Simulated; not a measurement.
# ErC4: from a guess to a relaxed structure, part 3 of 4

Where does this trial cell of ErC4 go when cell and atoms are let free?

DFT PBE, scalar-relativistic, plane waves, PAW; 4f electrons in the core of a trivalent norm-conserving potential. Earlier steps stand in the parts before.

### Step 5. Final relaxation

The end of the coarse run is made exact in the group found at a tolerance of 0.06 Å and reduced to its primitive cell.

Input file input.yaml:

```yaml
crystal:
  lattice:
    - [3.860010043, 0.0, 0.0]
    - [-1.9300050215, 3.3428667561, 0.0]
    - [0.0, 0.0, 4.4703813915]
  atoms:
    - { symbol: Er, position: [0.0, 0.0, 0.0] }
    - { symbol: C, position: [0.5, 0.0, 0.5] }
    - { symbol: C, position: [0.0, 0.5, 0.5] }
    - { symbol: C, position: [0.5, 0.5, 0.5] }
    - { symbol: C, position: [0.0, 0.0, 0.5] }
basis:
  ecutwfc: 770
kpoints:
  mp_grid: { grid: [12, 12, 8] }
hamiltonian:
  xc: pbe
  pseudopotentials:
    kind: paw
    paw: { Er: "pseudopotentials/pbe/nc/lanthanide_3plus/Er.nc.paw" }
scf:
  occupations: { method: gaussian, width: 0.1 }
output:
  forces: true
  stress: true
  eigenvalues: true
  write_density: true
  write_potential: true
  elf: true
  volumetric_format: npy
relax:
  adjacent_minimum: "off"
  f_tol: 0.01
  max_steps: 80
  cell: { stress_tol: 0.05 }
```

Run with:

```sh
$ dft run input.yaml --threads 1 --pin off --max-ram 2560MiB --backend cpu --events-out ev --progress --plain --runs-dir out
```

Log:

```text
Warning: RAYON_NUM_THREADS=1 ignored (pool sized by the plan → 1); use --threads N
Er: read from a norm-conserving record beside PAW files; such a site has no one-centre terms, and under a hybrid no exact exchange with its core (scaled_semilocal), whatever hamiltonian.pseudopotentials.frozen_core_exchange says
Engine: dft, x86_64-unknown-linux-gnu
Pseudopotentials: kind: paw
Pseudopotential: Er, nc, valence charge 11, recommended cutoff 761.918815 eV (normal), <dir>
Pseudopotential: C, paw, valence charge 4, recommended cutoff 420 eV (normal), C.paw
Functional definition: PBE
  parameter kappa = 0.804
  parameter beta = 0.06672455060314922
  exchange = pbe_x(kappa = kappa, mu = beta*pi^2/3)
  correlation = pbe_c(beta = beta)
Crystal: 5 atoms, lattice volume = 57.684 Å³
Basis set: ecut = 770 eV, 2823 PW (Γ), exchange–correlation on 72×72×90 points (8 copies of the dense FFT grid, shifted against one another)
Bands: 19, of which v1, the nominal top of the filled ones, is band 14 counted from 1 (13 counted from 0)
Symmetry: 24 space group operations
Space group: P6/mmm (ITA 191), of the structure as read, at distance tolerance 3.9e-5 Å
k-points: 95 of 1152
Non-local potential: Er, projectors of the file, l = 0: 2, l = 1: 2, l = 2: 2, l = 3: 1
Non-local potential: C, projectors of the file, l = 0: 2, l = 1: 2, l = 2: 1
PAW form: soft (Blöchl's): semilocal exchange-correlation on the pseudo side does not see the compensation charge
PAW one-centre angular grid: C, 110 points (default); XC on 64 Gauss nodes
Initial density: superposition of atomic densities (chi_scale 0.1, normalization cell, long waves kept (reshape's long-wave potential 0.01 eV rms))
Initial wavefunctions: pseudopotential atomic-orbital guess
Functional: x = pbe(κ = 0.804, μ = 0.2195149727645171), c = pbe(β = 0.06672455060314922)
SCF iter   1: F=—  HF=-2219.620976 eV  |F-HF|=—  |Δ(HF+E_count)|=         —  Δρ=6.92e-2  dr2=4.19e0  ethr=3.10e-3  ⟨swp⟩=4.3  Hψ=8183  notcnv=0
preconditioner: auto → Kerker (q_TF=auto, 2.404 Å⁻¹)  [metal: Δε(μ)=0.009 eV  Ē_g=8.981 eV  σ=0.100 eV  W_gap=0.05  n_scr=20 (ndim 8)  ℏωp=21.3 eV  f_vac=0.000  D(μ)=1.87/eV (n_scr^D=20)]
SCF iter   2: F=—  HF=-2218.779140 eV  |F-HF|=—  |Δ(HF+E_count)|=   8.42e-1  Δρ=2.66e-2  dr2=4.12e-1  ethr=3.10e-3  ⟨swp⟩=2.9  Hψ=3726  notcnv=0  defer=66
SCF iter   3: F=—  HF=-2218.688670 eV  |F-HF|=—  |Δ(HF+E_count)|=   9.05e-2  Δρ=1.18e-2  dr2=8.80e-2  ethr=1.53e-3  ⟨swp⟩=3.3  Hψ=3049  notcnv=0  defer=67
SCF iter   4: F=—  HF=-2218.665483 eV  |F-HF|=—  |Δ(HF+E_count)|=   2.32e-2  Δρ=2.41e-3  dr2=7.55e-3  ethr=3.26e-4  ⟨swp⟩=2.8  Hψ=3458  notcnv=0  defer=68
SCF iter   5: F=—  HF=-2218.664387 eV  |F-HF|=—  |Δ(HF+E_count)|=   1.10e-3  Δρ=6.37e-4  dr2=4.66e-4  ethr=2.80e-5  ⟨swp⟩=1.7  Hψ=2450  notcnv=0  defer=66
SCF iter   6: F=—  HF=-2218.664369 eV  |F-HF|=—  |Δ(HF+E_count)|=   1.74e-5  Δρ=1.31e-4  dr2=9.40e-6  ethr=1.73e-6  ⟨swp⟩=2.3  Hψ=2950  notcnv=0  defer=65
SCF iter   7: F=—  HF=-2218.664382 eV  |F-HF|=—  |Δ(HF+E_count)|=   1.24e-5  Δρ=2.25e-5  dr2=4.37e-7  ethr=3.48e-8  ⟨swp⟩=2.1  Hψ=2671  notcnv=0  defer=65
SCF iter   8: F=-2218.664382 eV  HF=-2218.664382 eV  |F-HF|=1.46e-9  |Δ(HF+E_count)|=   1.25e-8  Δρ=3.64e-6  dr2=7.03e-9  ethr=3.70e-10  ⟨swp⟩=13.7  Hψ=13786  notcnv=0
SCF 1 converged in 8 iterations: F = -2218.664382 eV  dr2 = 7.03e-9
relax step   1: F+E_penalty+E_count = -2218.66438185 eV  Δ(F+E_penalty+E_count) = +0.000e0 eV  max|allowed force component| = 5.659e-29 eV/Å  Δτ_max = 0.0000 Å  P = -0.954 GPa  Ω = 57.684 Å³  (8 SCF iters, dr2 threshold 1.00e-7 eV, accepted)
Crystal: 5 atoms, lattice volume = 57.515 Å³
Basis set: ecut = 770 eV, 2775 PW (Γ), exchange–correlation on 72×72×90 points (8 copies of the dense FFT grid, shifted against one another)
Initial density: handed on by an earlier stage of this run
Initial wavefunctions: those handed on with the density
iter 1 solved again at ethr=3.55e-6 eV; its pass at ethr=3.10e-3 eV (dr2=9.57e-4 eV) is discarded
SCF iter   1: F=—  HF=-2218.667205 eV  |F-HF|=—  |Δ(HF+E_count)|=         —  Δρ=7.84e-4  dr2=9.91e-4  ethr=3.55e-6  ⟨swp⟩=2.2  Hψ=11766  notcnv=0
preconditioner: auto → Kerker (q_TF=auto, 2.405 Å⁻¹)  [metal: Δε(μ)=0.003 eV  Ē_g=9.134 eV  σ=0.100 eV  W_gap=0.02  n_scr=20 (ndim 8)  ℏωp=21.3 eV  f_vac=0.000  D(μ)=2.98/eV (n_scr^D=22)]
SCF iter   2: F=—  HF=-2218.667070 eV  |F-HF|=—  |Δ(HF+E_count)|=   1.35e-4  Δρ=4.11e-4  dr2=2.83e-4  ethr=3.55e-6  ⟨swp⟩=1.0  Hψ=1805  notcnv=0
SCF iter   3: F=—  HF=-2218.667018 eV  |F-HF|=—  |Δ(HF+E_count)|=   5.18e-5  Δρ=9.02e-5  dr2=1.01e-5  ethr=1.05e-6  ⟨swp⟩=1.1  Hψ=1819  notcnv=0
iter 4 did not close the SCF: its close was put off for the readings that it lacked (scf_convergence_deferred on its scf_iter line)
SCF iter   4: F=-2218.667016 eV  HF=-2218.667016 eV  |F-HF|=1.92e-8  |Δ(HF+E_count)|=   2.23e-6  Δρ=2.16e-5  dr2=3.04e-7  ethr=3.76e-8  ⟨swp⟩=2.0  Hψ=2306  notcnv=0
iter 5 did not close the SCF: its close was put off for the readings that it lacked (scf_convergence_deferred on its scf_iter line)
SCF iter   5: F=-2218.667016 eV  HF=-2218.667016 eV  |F-HF|=3.90e-10  |Δ(HF+E_count)|=   3.34e-8  Δρ=5.73e-6  dr2=2.28e-8  ethr=1.13e-9  ⟨swp⟩=2.5  Hψ=2931  notcnv=0
SCF iter   6: F=-2218.667016 eV  HF=-2218.667016 eV  |F-HF|=2.96e-11  |Δ(HF+E_count)|=   4.01e-9  Δρ=1.59e-6  dr2=1.09e-9  ethr=8.44e-11  ⟨swp⟩=6.4  Hψ=11234  notcnv=0
SCF 2 converged in 6 iterations: F = -2218.667016 eV  dr2 = 1.09e-9
relax step   2: F+E_penalty+E_count = -2218.66701564 eV  Δ(F+E_penalty+E_count) = -2.634e-3 eV  max|allowed force component| = 2.735e-30 eV/Å  Δτ_max = 0.0000 Å  P = -0.744 GPa  Ω = 57.515 Å³  energy of the carried Pulay correction = +3.833e-6 eV  (6 SCF iters, dr2 threshold 5.00e-7 eV, accepted)
Crystal: 5 atoms, lattice volume = 56.909 Å³
Basis set: ecut = 770 eV, 2727 PW (Γ), exchange–correlation on 72×72×90 points (8 copies of the dense FFT grid, shifted against one another)
iter 1 solved again at ethr=1.20e-5 eV; its pass at ethr=3.10e-3 eV (dr2=3.24e-3 eV) is discarded
SCF iter   1: F=—  HF=-2218.670022 eV  |F-HF|=—  |Δ(HF+E_count)|=         —  Δρ=1.29e-3  dr2=3.18e-3  ethr=1.20e-5  ⟨swp⟩=1.9  Hψ=11957  notcnv=0
preconditioner: auto → Kerker (q_TF=auto, 2.409 Å⁻¹)  [metal: Δε(μ)=0.010 eV  Ē_g=9.208 eV  σ=0.100 eV  W_gap=0.06  n_scr=20 (ndim 8)  ℏωp=21.5 eV  f_vac=0.000  D(μ)=2.83/eV (n_scr^D=22)]
SCF iter   2: F=—  HF=-2218.669593 eV  |F-HF|=—  |Δ(HF+E_count)|=   4.29e-4  Δρ=6.91e-4  dr2=8.87e-4  ethr=1.18e-5  ⟨swp⟩=1.0  Hψ=1808  notcnv=0
SCF iter   3: F=—  HF=-2218.669418 eV  |F-HF|=—  |Δ(HF+E_count)|=   1.75e-4  Δρ=1.51e-4  dr2=1.82e-5  ethr=3.28e-6  ⟨swp⟩=1.6  Hψ=1908  notcnv=0
SCF iter   4: F=—  HF=-2218.669420 eV  |F-HF|=—  |Δ(HF+E_count)|=   1.92e-6  Δρ=2.51e-5  dr2=3.10e-7  ethr=6.76e-8  ⟨swp⟩=2.5  Hψ=2930  notcnv=0
iter 5 did not close the SCF: its close was put off for the readings that it lacked (scf_convergence_deferred on its scf_iter line)
SCF iter   5: F=-2218.669420 eV  HF=-2218.669420 eV  |F-HF|=2.68e-9  |Δ(HF+E_count)|=   1.28e-7  Δρ=6.19e-6  dr2=3.07e-8  ethr=1.15e-9  ⟨swp⟩=2.2  Hψ=2628  notcnv=0
SCF iter   6: F=-2218.669420 eV  HF=-2218.669420 eV  |F-HF|=3.50e-11  |Δ(HF+E_count)|=   6.88e-9  Δρ=1.60e-6  dr2=1.81e-9  ethr=1.14e-10  ⟨swp⟩=6.5  Hψ=11084  notcnv=0
SCF 3 converged in 6 iterations: F = -2218.669420 eV  dr2 = 1.81e-9
relax step   3: F+E_penalty+E_count = -2218.66941993 eV  Δ(F+E_penalty+E_count) = -2.404e-3 eV  max|allowed force component| = 1.893e-30 eV/Å  Δτ_max = 0.0000 Å  P = +0.137 GPa  Ω = 56.909 Å³  energy of the carried Pulay correction = +2.006e-5 eV  (6 SCF iters, dr2 threshold 5.00e-7 eV, accepted)
Crystal: 5 atoms, lattice volume = 56.996 Å³
Basis set: ecut = 770 eV, 2739 PW (Γ), exchange–correlation on 72×72×90 points (8 copies of the dense FFT grid, shifted against one another)
iter 1 solved again at ethr=4.87e-7 eV; its pass at ethr=3.10e-3 eV (dr2=1.31e-4 eV) is discarded
SCF iter   1: F=—  HF=-2218.669489 eV  |F-HF|=—  |Δ(HF+E_count)|=         —  Δρ=3.60e-4  dr2=1.36e-4  ethr=4.87e-7  ⟨swp⟩=2.2  Hψ=11757  notcnv=0
preconditioner: auto → Kerker (q_TF=auto, 2.409 Å⁻¹)  [metal: Δε(μ)=0.018 eV  Ē_g=9.215 eV  σ=0.100 eV  W_gap=0.10  n_scr=20 (ndim 8)  ℏωp=21.4 eV  f_vac=0.000  D(μ)=2.87/eV (n_scr^D=22)]
SCF iter   2: F=—  HF=-2218.669477 eV  |F-HF|=—  |Δ(HF+E_count)|=   1.25e-5  Δρ=1.84e-4  dr2=3.98e-5  ethr=4.87e-7  ⟨swp⟩=1.0  Hψ=1805  notcnv=0
SCF iter   3: F=—  HF=-2218.669468 eV  |F-HF|=—  |Δ(HF+E_count)|=   8.75e-6  Δρ=4.17e-5  dr2=2.27e-6  ethr=1.47e-7  ⟨swp⟩=1.0  Hψ=1807  notcnv=0
iter 4 did not close the SCF: its close was put off for the readings that it lacked (scf_convergence_deferred on its scf_iter line)
SCF iter   4: F=-2218.669468 eV  HF=-2218.669468 eV  |F-HF|=2.27e-8  |Δ(HF+E_count)|=   4.04e-7  Δρ=1.19e-5  dr2=9.33e-8  ethr=8.41e-9  ⟨swp⟩=1.4  Hψ=1940  notcnv=0
iter 5 did not close the SCF: its close was put off for the readings that it lacked (scf_convergence_deferred on its scf_iter line)
SCF iter   5: F=-2218.669468 eV  HF=-2218.669468 eV  |F-HF|=1.84e-10  |Δ(HF+E_count)|=  3.02e-10  Δρ=2.36e-6  dr2=2.65e-9  ethr=3.46e-10  ⟨swp⟩=2.5  Hψ=2832  notcnv=0
SCF iter   6: F=-2218.669468 eV  HF=-2218.669468 eV  |F-HF|=1.32e-11  |Δ(HF+E_count)|=  3.62e-10  Δρ=4.26e-7  dr2=8.47e-11  ethr=9.82e-12  ⟨swp⟩=5.7  Hψ=10429  notcnv=0
SCF 4 converged in 6 iterations: F = -2218.669468 eV  dr2 = 8.47e-11
relax step   4: F+E_penalty+E_count = -2218.66946774 eV  Δ(F+E_penalty+E_count) = -4.781e-5 eV  max|allowed force component| = 5.982e-31 eV/Å  Δτ_max = 0.0000 Å  P = -0.044 GPa  Ω = 56.996 Å³  energy of the carried Pulay correction = +1.706e-5 eV  (6 SCF iters, dr2 threshold 2.36e-7 eV, accepted)
Crystal: 5 atoms, lattice volume = 56.976 Å³
iter 1 solved again at ethr=4.27e-8 eV; its pass at ethr=3.10e-3 eV (dr2=1.15e-5 eV) is discarded
SCF iter   1: F=—  HF=-2218.669473 eV  |F-HF|=—  |Δ(HF+E_count)|=         —  Δρ=1.05e-4  dr2=1.21e-5  ethr=4.27e-8  ⟨swp⟩=2.1  Hψ=11722  notcnv=0
preconditioner: auto → Kerker (q_TF=auto, 2.409 Å⁻¹)  [metal: Δε(μ)=0.003 eV  Ē_g=9.217 eV  σ=0.100 eV  W_gap=0.02  n_scr=20 (ndim 8)  ℏωp=21.4 eV  f_vac=0.000  D(μ)=2.89/eV (n_scr^D=22)]
SCF iter   2: F=—  HF=-2218.669478 eV  |F-HF|=—  |Δ(HF+E_count)|=   4.44e-6  Δρ=5.34e-5  dr2=3.51e-6  ethr=4.27e-8  ⟨swp⟩=1.0  Hψ=1805  notcnv=0
SCF iter   3: F=—  HF=-2218.669477 eV  |F-HF|=—  |Δ(HF+E_count)|=   7.73e-7  Δρ=1.21e-5  dr2=1.93e-7  ethr=1.30e-8  ⟨swp⟩=1.0  Hψ=1806  notcnv=0
iter 4 did not close the SCF: its close was put off for the readings that it lacked (scf_convergence_deferred on its scf_iter line)
SCF iter   4: F=-2218.669477 eV  HF=-2218.669477 eV  |F-HF|=1.96e-9  |Δ(HF+E_count)|=   3.73e-8  Δρ=3.48e-6  dr2=8.01e-9  ethr=7.15e-10  ⟨swp⟩=1.6  Hψ=2064  notcnv=0
iter 5 did not close the SCF: its close was put off for the readings that it lacked (scf_convergence_deferred on its scf_iter line)
SCF iter   5: F=-2218.669477 eV  HF=-2218.669477 eV  |F-HF|=4.77e-11  |Δ(HF+E_count)|=  2.18e-11  Δρ=8.09e-7  dr2=3.38e-10  ethr=2.97e-11  ⟨swp⟩=2.4  Hψ=2714  notcnv=0
SCF iter   6: F=-2218.669477 eV  HF=-2218.669477 eV  |F-HF|=1.82e-12  |Δ(HF+E_count)|=  2.82e-11  Δρ=1.45e-7  dr2=1.01e-11  ethr=1.25e-12  ⟨swp⟩=5.1  Hψ=9648  notcnv=0
SCF 5 converged in 6 iterations: F = -2218.669477 eV  dr2 = 1.01e-11
relax step   5: F+E_penalty+E_count = -2218.66947690 eV  Δ(F+E_penalty+E_count) = -9.155e-6 eV  max|allowed force component| = 4.523e-30 eV/Å  Δτ_max = 0.0000 Å  P = -0.000 GPa  Ω = 56.976 Å³  energy of the carried Pulay correction = +1.777e-5 eV  (6 SCF iters, accepted)
Initial wavefunctions: pseudopotential atomic-orbital guess (no wavefunctions were taken with the density)
iter 1 solved again at ethr=8.38e-8 eV; its pass at ethr=3.10e-3 eV (dr2=2.26e-5 eV) is discarded
SCF iter   1: F=—  HF=-2218.669457 eV  |F-HF|=—  |Δ(HF+E_count)|=         —  Δρ=6.85e-6  dr2=1.41e-9  ethr=8.38e-8  ⟨swp⟩=3.1  Hψ=13527  notcnv=0
eigensolver tolerance schedule: the retry pair's looser diagonalisation over-reported the residual by 16057.37 of it (diagonalisation noise at 0.77 of the residual, at the tolerance the schedule requests for it); recorded, not acted on — ethr = c·dr2/N_el stays at c = 1.0e-1
SCF iter   2: F=—  HF=-2218.669463 eV  |F-HF|=—  |Δ(HF+E_count)|=   6.23e-6  Δρ=3.58e-6  dr2=3.83e-10  ethr=5.22e-12  ⟨swp⟩=3.3  Hψ=4206  notcnv=0
iter 3 did not close the SCF: its close was put off for the readings that it lacked (scf_convergence_deferred on its scf_iter line)
SCF iter   3: F=-2218.669463 eV  HF=-2218.669463 eV  |F-HF|=7.73e-12  |Δ(HF+E_count)|=   5.18e-9  Δρ=2.61e-7  dr2=1.50e-11  ethr=1.42e-12  ⟨swp⟩=2.0  Hψ=3065  notcnv=0
iter 4 did not close the SCF: its close was put off for the readings that it lacked (scf_convergence_deferred on its scf_iter line)
SCF iter   4: F=-2218.669463 eV  HF=-2218.669463 eV  |F-HF|=2.27e-12  |Δ(HF+E_count)|=  1.64e-11  Δρ=7.22e-8  dr2=3.07e-12  ethr=1.00e-12  ⟨swp⟩=1.0  Hψ=1805  notcnv=0
iter 5 did not close the SCF: its close was put off for the readings that it lacked (scf_convergence_deferred on its scf_iter line)
SCF iter   5: F=-2218.669463 eV  HF=-2218.669463 eV  |F-HF|=0.00e0  |Δ(HF+E_count)|=  4.55e-13  Δρ=1.31e-8  dr2=1.35e-13  ethr=1.00e-12  ⟨swp⟩=1.0  Hψ=1805  notcnv=0
iter 6 did not close the SCF: its close was put off for the readings that it lacked (scf_convergence_deferred on its scf_iter line)
SCF iter   6: F=-2218.669463 eV  HF=-2218.669463 eV  |F-HF|=0.00e0  |Δ(HF+E_count)|=  4.55e-13  Δρ=4.99e-9  dr2=1.89e-14  ethr=1.00e-12  ⟨swp⟩=1.0  Hψ=1805  notcnv=0
SCF iter   7: F=-2218.669463 eV  HF=-2218.669463 eV  |F-HF|=0.00e0  |Δ(HF+E_count)|=    0.00e0  Δρ=1.59e-9  dr2=1.72e-15  ethr=1.00e-12  ⟨swp⟩=3.0  Hψ=5795  notcnv=0
SCF 6 converged in 7 iterations: F = -2218.669463 eV  dr2 = 1.72e-15
relax step   6: F+E_penalty+E_count = -2218.66946311 eV  Δ(F+E_penalty+E_count) = +1.379e-5 eV  max|allowed force component| = 1.427e-30 eV/Å  Δτ_max = 0.0000 Å  P = -0.001 GPa  Ω = 56.976 Å³  stress off target by 1.46e-3 GPa  SCF on the basis re-selected at this cell (its energy is not comparable with the rows above)  (7 SCF iters)
basis re-selected at this cell: Δ(F+E_penalty+E_count) = +1.379e-5 eV, ΔP = -0.001 GPa vs the last step (what re-selecting the basis moved, of the pressure what is left beyond the Pulay correction that the steps carried, after the strain that the cell walked since its last selection, with what the two solves' SCF thresholds leave and, on support functions, any second-order correction that the steps lacked; it is no measure of the basis error at this ecutwfc). This SCF's stress stands 1.46e-3 GPa from its target on what of the cell is left free (relax.cell.stress_tol is 5.00e-2 GPa) and its largest allowed force component is 1.43e-30 eV/Å (relax.f_tol is 1.00e-2 eV/Å): within both
SCF converged after 7 iterations
Free energy (F): -2218.669463 eV
Harris-Foulkes:  -2218.669463 eV  (|F-HF|=0.00e0)
Internal energy: -2218.655038 eV  (E = F + TS)
E sigma→0 (E₀):  -2218.662251 eV
Entropy (-TS):   -0.014425 eV (-2.885 meV/atom)
Fermi energy:    11.008951 eV
--- Per-component energies (eV) ---
  E_band       = -85.749363
  E_kinetic    = 633.298292
  E_local      = -893.033661  (includes V_loc(G=0)·N_el)
  E_nonlocal   = 105.780279
  E_hartree    = 264.215398
  E_xc         = -502.138896
  E_vxc        = -441.106247  (∫ρ·V_xc dr)
  E_paw        = -390.990104  (= ΣΔE_a)
  E_vpaw       = -19.118823  (= ΣTr[D̂ρ^β])
  E_aug_tail   = 0.000001  (compensation charges beyond the density's cutoff)
  E_ewald      = -1435.786346
  E_smearing   = -0.014425  (= −TS)
  E_closure    = 0.000000  (closes the sum)
  Σ components = -2218.669463   (vs F -2218.669463, Δ=0.00e0)
--- Forces (eV/Å), atoms counted from 1 ---
  atom   1  Er     0.00000000     0.00000000     0.00000000
  atom   2  C      0.00000000     0.00000000     0.00000000
  atom   3  C     -0.00000000    -0.00000000     0.00000000
  atom   4  C      0.00000000    -0.00000000     0.00000000
  atom   5  C      0.00000000     0.00000000     0.00000000
  max |Σ_I F_I| component: 3.39e-30 eV/Å
--- Stress (GPa, compression-positive) ---
       -0.001464       0.000000      -0.000000
        0.000000      -0.001464      -0.000000
       -0.000000      -0.000000      -0.000005
  P = ⅓ Tr σ = -0.0010 GPa (-0.010 kbar)
--- Band table (eV; the first three rows and the last of 95) ---
  k-point 0: bands = ["-39.9523", "-13.8744", "-13.8013", "-13.8013", "-7.1138", "2.5429", "2.5429", "2.7027", "4.0644", "4.7968", "4.8018", "4.8018", "9.2140", "12.2550", "12.2550", "12.4979", "13.7178", "13.7178", "13.9666"]
  k-point 1: bands = ["-39.9523", "-13.9007", "-13.8001", "-13.8001", "-7.0222", "2.5044", "2.5044", "2.7060", "4.0851", "4.5416", "4.8232", "4.8232", "9.4908", "11.8761", "11.8761", "12.1241", "14.1526", "14.1526", "14.1996"]
  k-point 2: bands = ["-39.9521", "-13.9625", "-13.7972", "-13.7972", "-6.7961", "2.4137", "2.4137", "2.7141", "3.6539", "4.5817", "4.8766", "4.8766", "9.4620", "11.2951", "11.2951", "12.1065", "14.8262", "14.8262", "14.8748"]
  k-point 94: bands = ["-39.9422", "-13.9519", "-13.9321", "-13.9321", "-3.4075", "-3.4075", "-2.8785", "6.0604", "6.4226", "6.4226", "7.2057", "7.2057", "8.2250", "12.1554", "14.1139", "14.1139", "14.7069", "14.7069", "15.3859"]
--- Relaxed structure (5 steps of the walk, 5 accepted, 1 SCFs on fresh bases) ---
  F+E_penalty+E_count = -2218.66946311 eV   max|allowed force component| = 1.427e-30 eV/Å   (the final SCF, on the basis selected at the relaxed cell)
  cell:  # Å, volume = 56.9760 Å³
    - [3.828941814847178, 7.6973676906638156e-34, -6.413429223140559e-34]
    - [-1.914470907423589, 3.315960881270149, -2.61080745046654e-19]
    - [-7.427564782331946e-34, -3.491405998176788e-19, 4.487493667963416]
  atoms:
    - { symbol: Er, position: [-4.6952923678396094e-35, -8.071838622473607e-36, 2.173362978918411e-70] }
    - { symbol: C, position: [0.49999999999999994, 0.0, 0.5] }
    - { symbol: C, position: [2.778189834773575e-17, 0.5, 0.5] }
    - { symbol: C, position: [0.5, 0.5, 0.5] }
    - { symbol: C, position: [-1.504632769052528e-35, 0.0, 0.5] }
```

Run time: 3.4 min. Hardware: 1 thread of Intel Xeon at 2.50GHz (Skylake/Cascade Lake), shared host; peak memory 0.52 GiB.

Step by step:

```csv
step,energy from step 1 (eV/cell),largest force component (eV/Å),pressure (GPa),volume (Å³)
1,0.0000,0.0000,-0.95,57.68
2,-0.0026,0.0000,-0.74,57.51
3,-0.0050,0.0000,0.14,56.91
4,-0.0051,0.0000,-0.04,57.00
5,-0.0051,0.0000,0.00,56.98
6,-0.0051,0.0000,0.00,56.98
```

Step 1 is the start. Step 6 repeats the geometry before it on a plane-wave basis chosen anew for that cell, so its energy need not be comparable with the rows above.

|  | before | after | change |
| --- | --- | --- | --- |
| a (Å) | 3.860 | 3.829 | -0.8 % |
| b (Å) | 3.860 | 3.829 | -0.8 % |
| c (Å) | 4.470 | 4.487 | +0.4 % |
| volume (Å³/atom) | 11.54 | 11.40 | -1.2 % |
| shortest distance (Å) | 1.930 | 1.914 | -0.8 % |
| space group (0.01 Å) | P6/mmm | P6/mmm | same |

Forces and stress were held to the start's 24 operations: a distortion of lower symmetry was not tested.

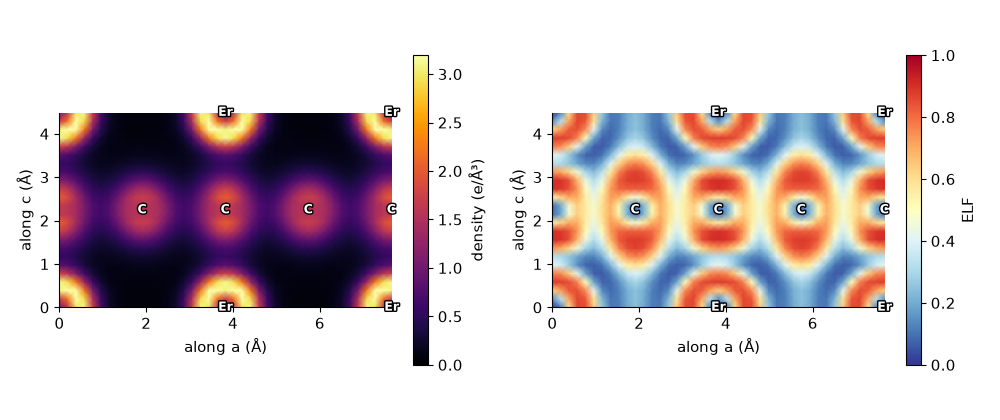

Density (left) and ELF (right) in a lattice plane of the grid's cell (edges 3.83 and 4.49 Å, at 0.000 of the third edge), which holds Er and C. Only atoms in the plane are labelled. Both are smooth fields of the valence electrons: close to the nuclei they are not physical.

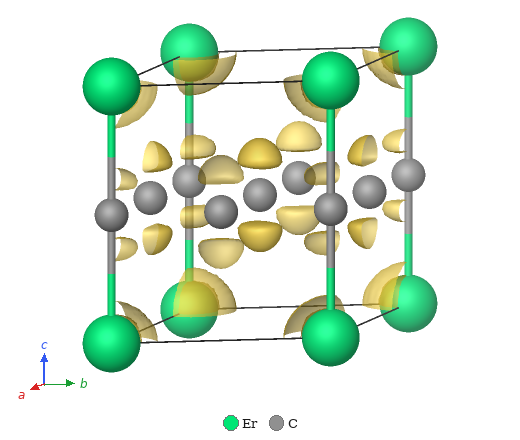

Surface of ELF = 0.82, drawn in one cell.

Maxima of ELF outside the ion cores: 0.91 in the shell around C, 0.7 Å from C; 0.88 beside C, off the lines to its neighbours, 0.7 Å from C.

(Continued in part 4 of 4.)
